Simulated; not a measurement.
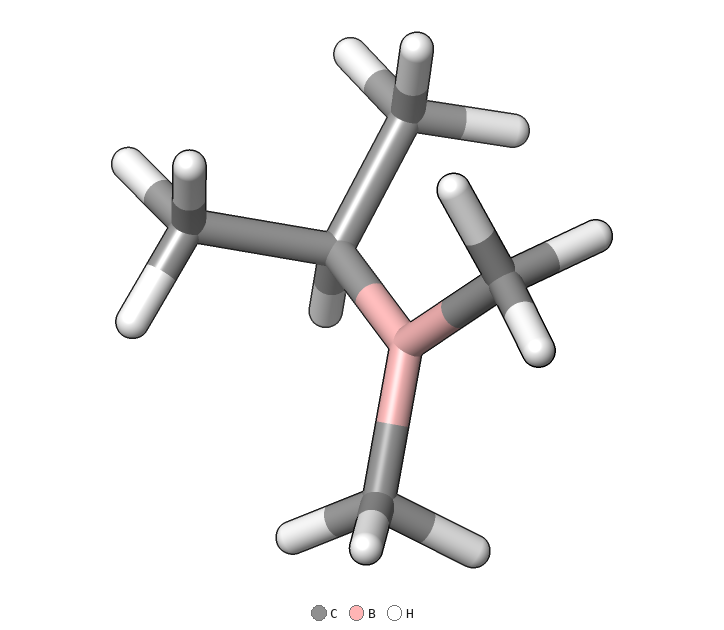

The computed structure is the end point of a PBE-D4/def2-SVP optimisation. No frequency run is at hand to confirm it as a minimum. Level of theory: RKS PBE-D4/def2-SVP.

> What is the dispersion correction?

−37.3 kJ/mol.

> Give the dipole moment at this level.

0.13 D.

The run behind this (19 atoms in its input) took 31 s of wall time on one NVIDIA H100 GPU, with 3 threads (processor not recorded). The GPU was shared, so the time is rough. The program was a development build.
